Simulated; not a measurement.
# Nb2IN: what a guessed cell relaxes into, part 2 of 4

Where does this trial cell of Nb2IN go when cell and atoms are let free, and does the end survive a random kick?

DFT PBE, scalar-relativistic, plane waves, PAW. The steps go on from the part before.

### Step 4. Full relaxation

The end of the coarse run is made exact in the group found at a tolerance of 0.06 Å and reduced to its primitive cell. The moments had died out, so spin is switched off.

input.yaml reads:

```yaml
crystal:
  lattice:
    - [3.5520820581, 0.0, 0.0]
    - [-1.7760410291, 3.0761932986, 0.0]
    - [0.0, 0.0, 7.1115747795]
  atoms:
    - { symbol: Nb, position: [0.0, 0.0, 0.4532334314] }
    - { symbol: Nb, position: [0.3333333333, 0.6666666667, 0.7344024267] }
    - { symbol: I, position: [0.0, 0.0, 0.0147294629] }
    - { symbol: "N", position: [0.3333333333, 0.6666666667, 0.434969829] }
basis:
  ecutwfc: 420
kpoints:
  mp_grid: { grid: [12, 12, 4] }
hamiltonian:
  xc: pbe
scf:
  occupations: { method: gaussian, width: 0.02 }
output:
  forces: true
  stress: true
  eigenvalues: true
  write_density: true
  write_potential: true
  elf: true
  volumetric_format: npy
relax:
  adjacent_minimum: "off"
  f_tol: 0.01
  max_steps: 80
  cell: { stress_tol: 0.05 }
```

Started as:

```
dft run input.yaml --threads 1 --pin off --max-ram 2560MiB --backend cpu --events-out ev --progress --plain --runs-dir out
```

Output:

```text
Warning: RAYON_NUM_THREADS=1 ignored (pool sized by the plan → 1); use --threads N
Engine: dft, x86_64-unknown-linux-gnu
Pseudopotentials: kind: paw
Pseudopotential: Nb, paw, valence charge 13, recommended cutoff 420 eV (normal), Nb.paw
Pseudopotential: I, paw, valence charge 17, recommended cutoff 420 eV (normal), I.paw
Pseudopotential: N, paw, valence charge 5, recommended cutoff 420 eV (normal), N.paw
Functional definition: PBE
  parameter kappa = 0.804
  parameter beta = 0.06672455060314922
  exchange = pbe_x(kappa = kappa, mu = beta*pi^2/3)
  correlation = pbe_c(beta = beta)
Crystal: 4 atoms, lattice volume = 77.707 Å³
Basis set: ecut = 420 eV, 1505 PW (Γ), exchange–correlation on 48×48×96 points (8 copies of the dense FFT grid, shifted against one another)
Bands: 29, of which v1, the nominal top of the filled ones, is band 24 counted from 1 (23 counted from 0)
Symmetry: 6 space group operations
Space group: P3m1 (ITA 156), of the structure as read, at distance tolerance 4.3e-5 Å
k-points: 69 of 576 (time reversal used)
Non-local potential: Nb, projectors of the file, l = 0: 3, l = 1: 2, l = 2: 2, l = 3: 1
Non-local potential: I, projectors of the file, l = 0: 2, l = 1: 2, l = 2: 2, l = 3: 2
Non-local potential: N, projectors of the file, l = 0: 2, l = 1: 2, l = 2: 1
PAW form: soft (Blöchl's): semilocal exchange-correlation on the pseudo side does not see the compensation charge
PAW one-centre angular grid: Nb, 590 points (default); XC on 64 Gauss nodes
PAW one-centre angular grid: I, 590 points (default); XC on 64 Gauss nodes
PAW one-centre angular grid: N, 110 points (default); XC on 64 Gauss nodes
Initial density: superposition of atomic densities (neutral atoms: chi_scale 0, normalization atom), corrected by the library's trained network
Initial wavefunctions: pseudopotential atomic-orbital guess
Functional: x = pbe(κ = 0.804, μ = 0.2195149727645171), c = pbe(β = 0.06672455060314922)
SCF iter   1: F=—  HF=-17003.545705 eV  |F-HF|=—  |Δ(HF+E_count)|=         —  Δρ=8.05e-3  dr2=9.13e-2  ethr=1.77e-3  ⟨swp⟩=6.7  Hψ=9375  notcnv=0
preconditioner: auto → Resta (q_TF=auto, 2.518 Å⁻¹)  ε∞=7.9  [insulator: Δε(μ)=0.538 eV  Ē_g=7.535 eV  σ=0.020 eV  W_gap=1.00  n_scr=22 (ndim 8)  ℏωp=19.8 eV  f_vac=0.006  D(μ)=0.00/eV (n_scr^D=0)  ε∞_Penn≈7.9]
SCF iter   2: F=—  HF=-17003.534942 eV  |F-HF|=—  |Δ(HF+E_count)|=   1.08e-2  Δρ=4.39e-3  dr2=2.85e-2  ethr=1.90e-4  ⟨swp⟩=2.0  Hψ=2903  notcnv=0  defer=68
SCF iter   3: F=—  HF=-17003.531360 eV  |F-HF|=—  |Δ(HF+E_count)|=   3.58e-3  Δρ=9.58e-4  dr2=8.30e-4  ethr=5.94e-5  ⟨swp⟩=2.5  Hψ=2867  notcnv=0  defer=69
SCF iter   4: F=—  HF=-17003.531342 eV  |F-HF|=—  |Δ(HF+E_count)|=   1.75e-5  Δρ=3.18e-4  dr2=9.85e-5  ethr=1.73e-6  ⟨swp⟩=2.0  Hψ=2700  notcnv=0  defer=69
SCF iter   5: F=—  HF=-17003.531298 eV  |F-HF|=—  |Δ(HF+E_count)|=   4.39e-5  Δρ=8.01e-5  dr2=8.61e-6  ethr=2.05e-7  ⟨swp⟩=2.1  Hψ=2833  notcnv=0  defer=69
SCF iter   6: F=—  HF=-17003.531302 eV  |F-HF|=—  |Δ(HF+E_count)|=   4.07e-6  Δρ=2.62e-5  dr2=7.80e-7  ethr=1.79e-8  ⟨swp⟩=2.0  Hψ=2910  notcnv=0  defer=69
SCF iter   7: F=-17003.531303 eV  HF=-17003.531303 eV  |F-HF|=5.32e-8  |Δ(HF+E_count)|=   4.13e-7  Δρ=8.25e-6  dr2=6.28e-8  ethr=2.08e-10  ⟨swp⟩=14.0  Hψ=15316  notcnv=0
SCF 1 converged in 7 iterations: F = -17003.531303 eV  dr2 = 6.28e-8
relax step   1: F+E_penalty+E_count = -17003.53130294 eV  Δ(F+E_penalty+E_count) = +0.000e0 eV  max|allowed force component| = 3.122e-2 eV/Å  Δτ_max = 0.0000 Å  P = -0.081 GPa  Ω = 77.707 Å³  (7 SCF iters, dr2 threshold 1.00e-7 eV, accepted)
Crystal: 4 atoms, lattice volume = 77.636 Å³
Initial density: handed on by an earlier stage of this run
Initial wavefunctions: those handed on with the density
iter 1 solved again at ethr=2.33e-7 eV; its pass at ethr=3.10e-3 eV (dr2=1.12e-4 eV) is discarded
SCF iter   1: F=—  HF=-17003.531464 eV  |F-HF|=—  |Δ(HF+E_count)|=         —  Δρ=3.72e-4  dr2=1.15e-4  ethr=2.33e-7  ⟨swp⟩=2.1  Hψ=9962  notcnv=0
preconditioner: auto → Resta (q_TF=auto, 2.518 Å⁻¹)  ε∞=7.8  [insulator: Δε(μ)=0.479 eV  Ē_g=7.605 eV  σ=0.020 eV  W_gap=1.00  n_scr=22 (ndim 8)  ℏωp=19.8 eV  f_vac=0.006  D(μ)=0.00/eV (n_scr^D=0)  ε∞_Penn≈7.8]
SCF iter   2: F=—  HF=-17003.531452 eV  |F-HF|=—  |Δ(HF+E_count)|=   1.26e-5  Δρ=1.96e-4  dr2=2.88e-5  ethr=2.33e-7  ⟨swp⟩=1.0  Hψ=2004  notcnv=0
SCF iter   3: F=—  HF=-17003.531375 eV  |F-HF|=—  |Δ(HF+E_count)|=   7.71e-5  Δρ=3.13e-5  dr2=8.85e-7  ethr=6.01e-8  ⟨swp⟩=2.0  Hψ=2575  notcnv=0
SCF iter   4: F=—  HF=-17003.531375 eV  |F-HF|=—  |Δ(HF+E_count)|=   9.63e-9  Δρ=1.06e-5  dr2=1.06e-7  ethr=1.84e-9  ⟨swp⟩=2.0  Hψ=2782  notcnv=0
iter 5 did not close the SCF: its close was put off for the readings that it lacked (scf_convergence_deferred on its scf_iter line)
SCF iter   5: F=-17003.531375 eV  HF=-17003.531375 eV  |F-HF|=1.18e-9  |Δ(HF+E_count)|=   1.31e-8  Δρ=2.48e-6  dr2=6.22e-9  ethr=2.20e-10  ⟨swp⟩=2.0  Hψ=2971  notcnv=0
SCF iter   6: F=-17003.531375 eV  HF=-17003.531375 eV  |F-HF|=1.38e-10  |Δ(HF+E_count)|=   2.14e-9  Δρ=6.18e-7  dr2=3.05e-10  ethr=1.30e-11  ⟨swp⟩=5.7  Hψ=11362  notcnv=0
SCF 2 converged in 6 iterations: F = -17003.531375 eV  dr2 = 3.05e-10
relax step   2: F+E_penalty+E_count = -17003.53137452 eV  Δ(F+E_penalty+E_count) = -7.158e-5 eV  max|allowed force component| = 3.890e-2 eV/Å  Δτ_max = 0.0035 Å  P = -0.048 GPa  Ω = 77.636 Å³  energy of the carried Pulay correction = +6.011e-5 eV  (6 SCF iters, dr2 threshold 6.09e-8 eV, accepted)
Crystal: 4 atoms, lattice volume = 77.615 Å³
iter 1 solved again at ethr=2.06e-7 eV; its pass at ethr=3.10e-3 eV (dr2=9.90e-5 eV) is discarded
SCF iter   1: F=—  HF=-17003.531542 eV  |F-HF|=—  |Δ(HF+E_count)|=         —  Δρ=2.10e-4  dr2=1.02e-4  ethr=2.06e-7  ⟨swp⟩=1.4  Hψ=9505  notcnv=0
preconditioner: auto → Resta (q_TF=auto, 2.518 Å⁻¹)  ε∞=7.8  [insulator: Δε(μ)=0.484 eV  Ē_g=7.604 eV  σ=0.020 eV  W_gap=1.00  n_scr=22 (ndim 8)  ℏωp=19.8 eV  f_vac=0.006  D(μ)=0.00/eV (n_scr^D=0)  ε∞_Penn≈7.8]
SCF iter   2: F=—  HF=-17003.531533 eV  |F-HF|=—  |Δ(HF+E_count)|=   9.48e-6  Δρ=1.06e-4  dr2=2.39e-5  ethr=2.06e-7  ⟨swp⟩=1.0  Hψ=2001  notcnv=0
SCF iter   3: F=—  HF=-17003.531452 eV  |F-HF|=—  |Δ(HF+E_count)|=   8.04e-5  Δρ=1.68e-5  dr2=3.12e-7  ethr=4.98e-8  ⟨swp⟩=2.0  Hψ=2459  notcnv=0
iter 4 did not close the SCF: its close was put off for the readings that it lacked (scf_convergence_deferred on its scf_iter line)
SCF iter   4: F=-17003.531452 eV  HF=-17003.531452 eV  |F-HF|=9.50e-9  |Δ(HF+E_count)|=   1.70e-8  Δρ=5.66e-6  dr2=3.74e-8  ethr=6.51e-10  ⟨swp⟩=2.0  Hψ=3143  notcnv=0
iter 5 did not close the SCF: its close was put off for the readings that it lacked (scf_convergence_deferred on its scf_iter line)
SCF iter   5: F=-17003.531452 eV  HF=-17003.531452 eV  |F-HF|=1.99e-9  |Δ(HF+E_count)|=   4.18e-9  Δρ=2.53e-6  dr2=6.11e-9  ethr=7.79e-11  ⟨swp⟩=2.0  Hψ=2784  notcnv=0
SCF iter   6: F=-17003.531452 eV  HF=-17003.531452 eV  |F-HF|=2.07e-10  |Δ(HF+E_count)|=  7.53e-10  Δρ=7.11e-7  dr2=5.46e-10  ethr=1.27e-11  ⟨swp⟩=6.0  Hψ=11689  notcnv=0
SCF 3 converged in 6 iterations: F = -17003.531452 eV  dr2 = 5.46e-10
relax step   3: F+E_penalty+E_count = -17003.53145217 eV  Δ(F+E_penalty+E_count) = -7.765e-5 eV  max|allowed force component| = 2.119e-3 eV/Å  Δτ_max = 0.0016 Å  P = +0.013 GPa  Ω = 77.615 Å³  energy of the carried Pulay correction = +7.796e-5 eV  (6 SCF iters, dr2 threshold 9.46e-8 eV, accepted)
Initial wavefunctions: pseudopotential atomic-orbital guess (no wavefunctions were taken with the density)
iter 1 solved again at ethr=1.26e-7 eV; its pass at ethr=3.10e-3 eV (dr2=6.03e-5 eV) is discarded
SCF iter   1: F=—  HF=-17003.531450 eV  |F-HF|=—  |Δ(HF+E_count)|=         —  Δρ=5.15e-6  dr2=6.95e-9  ethr=1.26e-7  ⟨swp⟩=3.1  Hψ=14766  notcnv=0
eigensolver tolerance schedule: the retry pair's looser diagonalisation over-reported the residual by 8671.45 of it (diagonalisation noise at 0.54 of the residual, at the tolerance the schedule requests for it); recorded, not acted on — ethr = c·dr2/N_el stays at c = 1.0e-1
preconditioner: auto → Resta (q_TF=auto, 2.518 Å⁻¹)  ε∞=7.8  [insulator: Δε(μ)=0.484 eV  Ē_g=7.605 eV  σ=0.020 eV  W_gap=1.00  n_scr=22 (ndim 8)  ℏωp=19.8 eV  f_vac=0.006  D(μ)=0.00/eV (n_scr^D=0)  ε∞_Penn≈7.8]
SCF iter   2: F=—  HF=-17003.531372 eV  |F-HF|=—  |Δ(HF+E_count)|=   7.76e-5  Δρ=3.05e-6  dr2=3.34e-9  ethr=1.45e-11  ⟨swp⟩=3.4  Hψ=4993  notcnv=0
SCF iter   3: F=—  HF=-17003.531372 eV  |F-HF|=—  |Δ(HF+E_count)|=  5.28e-10  Δρ=1.86e-6  dr2=9.05e-10  ethr=6.96e-12  ⟨swp⟩=2.0  Hψ=2425  notcnv=0
SCF iter   4: F=—  HF=-17003.531372 eV  |F-HF|=—  |Δ(HF+E_count)|=  8.59e-10  Δρ=2.63e-7  dr2=4.97e-11  ethr=1.88e-12  ⟨swp⟩=2.0  Hψ=2720  notcnv=0
iter 5 did not close the SCF: its close was put off for the readings that it lacked (scf_convergence_deferred on its scf_iter line)
SCF iter   5: F=-17003.531372 eV  HF=-17003.531372 eV  |F-HF|=3.64e-12  |Δ(HF+E_count)|=  4.00e-11  Δρ=9.59e-8  dr2=7.44e-12  ethr=1.00e-12  ⟨swp⟩=1.0  Hψ=2002  notcnv=0
iter 6 did not close the SCF: its close was put off for the readings that it lacked (scf_convergence_deferred on its scf_iter line)
SCF iter   6: F=-17003.531372 eV  HF=-17003.531372 eV  |F-HF|=0.00e0  |Δ(HF+E_count)|=  7.28e-12  Δρ=3.70e-8  dr2=5.94e-13  ethr=1.00e-12  ⟨swp⟩=1.0  Hψ=2001  notcnv=0
iter 7 did not close the SCF: its close was put off for the readings that it lacked (scf_convergence_deferred on its scf_iter line)
SCF iter   7: F=-17003.531372 eV  HF=-17003.531372 eV  |F-HF|=3.64e-12  |Δ(HF+E_count)|=    0.00e0  Δρ=1.57e-8  dr2=1.19e-13  ethr=1.00e-12  ⟨swp⟩=1.0  Hψ=2001  notcnv=0
iter 8 did not close the SCF: its close was put off for the readings that it lacked (scf_convergence_deferred on its scf_iter line)
SCF iter   8: F=-17003.531372 eV  HF=-17003.531372 eV  |F-HF|=3.64e-12  |Δ(HF+E_count)|=  3.64e-12  Δρ=9.36e-9  dr2=3.82e-14  ethr=1.00e-12  ⟨swp⟩=1.0  Hψ=2001  notcnv=0
SCF iter   9: F=-17003.531372 eV  HF=-17003.531372 eV  |F-HF|=7.28e-12  |Δ(HF+E_count)|=  3.64e-12  Δρ=3.49e-9  dr2=4.85e-15  ethr=1.00e-12  ⟨swp⟩=3.0  Hψ=6510  notcnv=0
SCF 4 converged in 9 iterations: F = -17003.531372 eV  dr2 = 4.85e-15
relax step   4: F+E_penalty+E_count = -17003.53137236 eV  Δ(F+E_penalty+E_count) = +7.981e-5 eV  max|allowed force component| = 2.133e-3 eV/Å  Δτ_max = 0.0000 Å  P = +0.011 GPa  Ω = 77.615 Å³  stress off target by 1.80e-2 GPa  SCF on the basis re-selected at this cell (its energy is not comparable with the rows above)  (9 SCF iters)
basis re-selected at this cell: Δ(F+E_penalty+E_count) = +7.981e-5 eV, ΔP = -0.001 GPa vs the last step (what re-selecting the basis moved, of the pressure what is left beyond the Pulay correction that the steps carried, after the strain that the cell walked since its last selection, with what the two solves' SCF thresholds leave and, on support functions, any second-order correction that the steps lacked; it is no measure of the basis error at this ecutwfc). This SCF's stress stands 1.80e-2 GPa from its target on what of the cell is left free (relax.cell.stress_tol is 5.00e-2 GPa) and its largest allowed force component is 2.13e-3 eV/Å (relax.f_tol is 1.00e-2 eV/Å): within both
SCF converged after 9 iterations
Free energy (F): -17003.531372 eV
Harris-Foulkes:  -17003.531372 eV  (|F-HF|=7.28e-12)
Internal energy: -17003.531372 eV  (E = F + TS)
E sigma→0 (E₀):  -17003.531372 eV
Fermi energy:    13.855016 eV
--- Per-component energies (eV) ---
  E_band       = -524.011263
  E_kinetic    = 1108.420527
  E_local      = -3639.936209  (includes V_loc(G=0)·N_el)
  E_nonlocal   = 194.936979
  E_hartree    = 1546.989505
  E_xc         = -538.931700
  E_vxc        = -630.634623  (∫ρ·V_xc dr)
  E_paw        = -11090.471812  (= ΣΔE_a)
  E_vpaw       = -650.777054  (= ΣTr[D̂ρ^β])
  E_aug_tail   = 0.000107  (compensation charges beyond the density's cutoff)
  E_ewald      = -4584.538769
  E_smearing   = -0.000000  (= −TS)
  E_closure    = 0.000000  (closes the sum)
  Σ components = -17003.531372   (vs F -17003.531372, Δ=0.00e0)
--- Forces (eV/Å), atoms counted from 1 ---
  atom   1  Nb    -0.00000000     0.00000000    -0.00095977
  atom   2  Nb     0.00000000    -0.00000000     0.00130011
  atom   3  I      0.00000000    -0.00000000     0.00179287
  atom   4  N      0.00000000    -0.00000000    -0.00213356
  max |Σ_I F_I| component: 3.59e-7 eV/Å
--- Stress (GPa, compression-positive) ---
        0.008030       0.000000      -0.000000
        0.000000       0.008030       0.000000
       -0.000000       0.000000       0.017982
  P = ⅓ Tr σ = 0.0113 GPa (0.113 kbar)
--- Band table (eV; the first three rows and the last of 69) ---
  k-point 0: bands = ["-41.4078", "-41.2465", "-32.8651", "-32.8527", "-32.8527", "-32.8177", "-32.8177", "-17.8060", "-17.5401", "-17.5401", "-17.2250", "-17.2250", "-17.0878", "-1.9090", "-1.2548", "7.3033", "7.9258", "7.9258", "9.8349", "11.3924", "11.5849", "11.5849", "12.9518", "12.9518", "15.3940", "15.4219", "15.4219", "16.2060", "16.2060"]
  k-point 1: bands = ["-41.4077", "-41.2466", "-32.8651", "-32.8527", "-32.8527", "-32.8177", "-32.8177", "-17.8050", "-17.5400", "-17.5400", "-17.2251", "-17.2251", "-17.0891", "-1.8191", "-1.3553", "7.2612", "7.9235", "7.9235", "9.8455", "11.5612", "11.5612", "11.6092", "13.0492", "13.0492", "15.2868", "15.2868", "15.3147", "16.2458", "16.2458"]
  k-point 2: bands = ["-41.4077", "-41.2466", "-32.8651", "-32.8527", "-32.8527", "-32.8177", "-32.8177", "-17.8039", "-17.5399", "-17.5399", "-17.2252", "-17.2252", "-17.0904", "-1.6200", "-1.5649", "7.2226", "7.9213", "7.9213", "9.8454", "11.5392", "11.5392", "11.8710", "13.1547", "13.1547", "15.1433", "15.1433", "15.1815", "16.2876", "16.2876"]
  k-point 68: bands = ["-41.3282", "-41.2881", "-32.8606", "-32.8546", "-32.8543", "-32.8131", "-32.8130", "-18.0312", "-17.7507", "-17.5774", "-17.3377", "-17.2898", "-17.0326", "-0.6134", "-0.1493", "7.4736", "7.7799", "8.7291", "8.8999", "9.6558", "10.1418", "11.7483", "12.4705", "12.8373", "14.5094", "15.0500", "15.6514", "16.6566", "16.9143"]
--- Relaxed structure (3 steps of the walk, 3 accepted, 1 SCFs on fresh bases) ---
  F+E_penalty+E_count = -17003.53137236 eV   max|allowed force component| = 2.133e-3 eV/Å   (the final SCF, on the basis selected at the relaxed cell)
  cell:  # Å, volume = 77.6154 Å³
    - [3.550821305520887, 2.885734796937548e-11, -1.7669743539204087e-19]
    - [-1.7754106527854343, 3.0751014548656848, 2.5451135150370755e-19]
    - [-3.537635123857686e-19, 3.8413645735559063e-19, 7.108203651448096]
  atoms:
    - { symbol: Nb, position: [-1.9414455321006454e-20, -3.696860524460585e-17, 0.45297139993519464] }
    - { symbol: Nb, position: [0.3333333333333333, 0.6666666666666666, 0.734629042705776] }
    - { symbol: I, position: [1.9473073717387065e-21, -3.701132876999252e-17, 0.014755745162087988] }
    - { symbol: N, position: [0.3333333333333333, 0.6666666666666666, 0.4349789621969414] }
```

It took 2 min on 1 thread of Intel Xeon at 2.50GHz (Skylake/Cascade Lake), shared host; peak memory 0.45 GiB.

Relaxation path:

| step | energy from step 1 (eV/cell) | largest force component (eV/Å) | pressure (GPa) | volume (Å³) |
| --- | --- | --- | --- | --- |
| 1 | 0.0000 | 0.0312 | -0.08 | 77.71 |
| 2 | -0.0001 | 0.0389 | -0.05 | 77.64 |
| 3 | -0.0001 | 0.0021 | 0.01 | 77.62 |
| 4 | -0.0001 | 0.0021 | 0.01 | 77.62 |

Step 1 is the start. Step 4 repeats the geometry before it on a plane-wave basis chosen anew for that cell, so its energy need not be comparable with the rows above.

|  | before | after | change |
| --- | --- | --- | --- |
| a (Å) | 3.552 | 3.551 | 0.0 % |
| b (Å) | 3.552 | 3.551 | 0.0 % |
| c (Å) | 7.112 | 7.108 | 0.0 % |
| volume (Å³/atom) | 19.43 | 19.40 | -0.1 % |
| shortest distance (Å) | 2.055 | 2.054 | 0.0 % |
| space group (0.01 Å) | P3m1 | P3m1 | same |

The run keeps the 6 symmetry operations of the start, so it could not have lowered the symmetry.

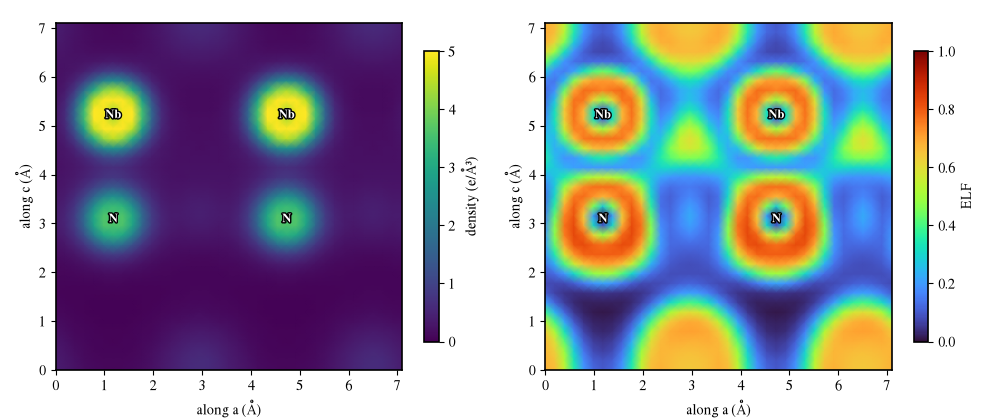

Density (left) and ELF (right) in a lattice plane of the grid's cell (edges 3.55 and 7.11 Å, at 0.667 of the third edge), which holds Nb and N. Only atoms in the plane are labelled. Both are smooth fields of the valence electrons: close to the nuclei they are not physical.

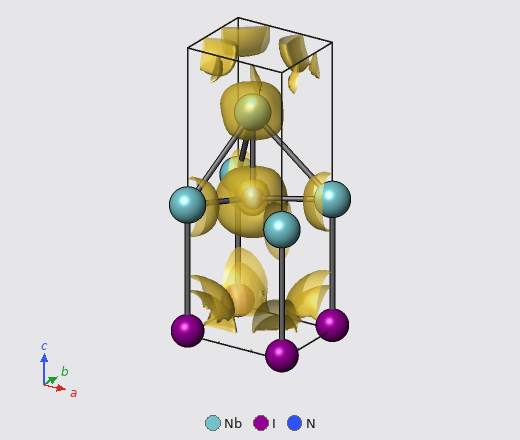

Surface of ELF = 0.68, drawn in one cell.

Outside the cores ELF peaks at 0.83 in the shell around N, 0.7 Å from N; 0.74 on the I–Nb line, 1.3 Å from I; 0.74 beside I, off the lines to its neighbours, 1.2 Å from I.

### Step 5. Changed: occupations.method methfessel_paxton, occupations.width 0.001

input.yaml reads:

```yaml
crystal:
  lattice:
    - [3.5508213055, 0.0, 0.0]
    - [-1.7754106528, 3.0751014549, 0.0]
    - [0.0, 0.0, 7.1082036514]
  atoms:
    - { symbol: Nb, position: [0.0, 0.0, 0.4529713999] }
    - { symbol: Nb, position: [0.3333333333, 0.6666666667, 0.7346290427] }
    - { symbol: I, position: [0.0, 0.0, 0.0147557452] }
    - { symbol: "N", position: [0.3333333333, 0.6666666667, 0.4349789622] }
basis:
  ecutwfc: 420
kpoints:
  mp_grid: { grid: [12, 12, 4] }
hamiltonian:
  xc: pbe
scf:
  occupations: { method: methfessel_paxton, width: 0.001 }
output:
  forces: true
  eigenvalues: true
  stress: true
```

Started as:

```
dft run input.yaml --threads 1 --pin off --max-ram 2560MiB --backend cpu --events-out ev --progress --plain --runs-dir out
```

Output (excerpt; [...] marks lines left out):

```text
Warning: RAYON_NUM_THREADS=1 ignored (pool sized by the plan → 1); use --threads N
[...]
[... 5 set-up lines as earlier in the session ...]
[...]
Crystal: 4 atoms, lattice volume = 77.615 Å³
[...]
--- Forces (eV/Å), atoms counted from 1 ---
  atom   1  Nb     0.00000000    -0.00000000    -0.00098859
  atom   2  Nb     0.00000000     0.00000000     0.00137511
  atom   3  I      0.00000000     0.00000000     0.00178280
  atom   4  N     -0.00000000     0.00000000    -0.00208579
[...]
--- Stress (GPa, compression-positive) ---
        0.008156       0.000000       0.000000
        0.000000       0.008156       0.000000
        0.000000       0.000000       0.018182
  P = ⅓ Tr σ = 0.0115 GPa (0.115 kbar)
--- Band table (eV; the first three rows and the last of 69) ---
[...]
```

Run time: 26 s. Hardware: 1 thread of Intel Xeon at 2.50GHz (Skylake/Cascade Lake), shared host; peak memory 0.42 GiB.

| run | ending | energy change | pressure (GPa) | gap (eV) | force (eV/Å) | cycles | time |
| --- | --- | --- | --- | --- | --- | --- | --- |
| step 4 | converged | 0 | 0.0 | 0.48 | 0.00 | - | 2 min |
| variant | converged | 0.0 meV/atom (σ→0) | 0.0 | 0.48 | 0.00 | 7 | 26 s |

The changed input (smearing) leaves the energy the same to the digits printed.

### Step 6. Relaxing again on a mesh for the new cell

input.yaml reads:

```yaml
crystal:
  lattice:
    - [3.5508213055, 0.0, 0.0]
    - [-1.7754106528, 3.0751014549, 0.0]
    - [0.0, 0.0, 7.1082036514]
  atoms:
    - { symbol: Nb, position: [0.0, 0.0, 0.4529713999] }
    - { symbol: Nb, position: [0.3333333333, 0.6666666667, 0.7346290427] }
    - { symbol: I, position: [0.0, 0.0, 0.0147557452] }
    - { symbol: "N", position: [0.3333333333, 0.6666666667, 0.4349789622] }
basis:
  ecutwfc: 420
kpoints:
  mp_grid: { grid: [12, 12, 6] }
hamiltonian:
  xc: pbe
scf:
  occupations: { method: gaussian, width: 0.02 }
output:
  forces: true
  stress: true
  eigenvalues: true
relax:
  adjacent_minimum: "off"
  f_tol: 0.01
  max_steps: 80
  cell: { stress_tol: 0.05 }
```

Started as:

```
dft run input.yaml --threads 1 --pin off --max-ram 2560MiB --backend cpu --events-out ev --progress --plain --runs-dir out
```

Output (excerpt; [...] marks lines left out):

```text
Warning: RAYON_NUM_THREADS=1 ignored (pool sized by the plan → 1); use --threads N
[...]
[... 5 set-up lines as earlier in the session ...]
[...]
Crystal: 4 atoms, lattice volume = 77.615 Å³
[...]
  cell:  # Å, volume = 77.6154 Å³
    - [3.5508213055219247, 2.886759016468008e-11, 0.0]
    - [-1.7754106527859623, 3.0751014548665787, 0.0]
    - [0.0, 0.0, 7.1082036514]
  atoms:
    - { symbol: Nb, position: [3.0814879110195774e-33, -3.700743415524894e-17, 0.45297139989999996] }
    - { symbol: Nb, position: [0.3333333333333333, 0.6666666666666666, 0.7346290426999998] }
    - { symbol: I, position: [3.0814879110195774e-33, -3.700743415524894e-17, 0.014755745199999996] }
    - { symbol: N, position: [0.3333333333333333, 0.6666666666666666, 0.43497896219999993] }
```

It took 81 s on 1 thread of Intel Xeon at 2.50GHz (Skylake/Cascade Lake), shared host; peak memory 0.49 GiB.

The steps of the relaxation:

```csv
step,energy from step 1 (eV/cell),largest force component (eV/Å),pressure (GPa),volume (Å³)
1,0.0000,0.0054,0.01,77.62
2,0.0000,0.0054,0.01,77.62
```

Step 1 is the start. Step 2 repeats the geometry before it on a plane-wave basis chosen anew for that cell, so its energy need not be comparable with the rows above.

|  | before | after | change |
| --- | --- | --- | --- |
| a (Å) | 3.551 | 3.551 | 0.0 % |
| b (Å) | 3.551 | 3.551 | 0.0 % |
| c (Å) | 7.108 | 7.108 | 0.0 % |
| volume (Å³/atom) | 19.40 | 19.40 | 0.0 % |
| shortest distance (Å) | 2.054 | 2.054 | 0.0 % |
| space group (0.01 Å) | P3m1 | P3m1 | same |

The run keeps the 6 symmetry operations of the start, so it could not have lowered the symmetry.

(Part 2 of 4 ends here.)
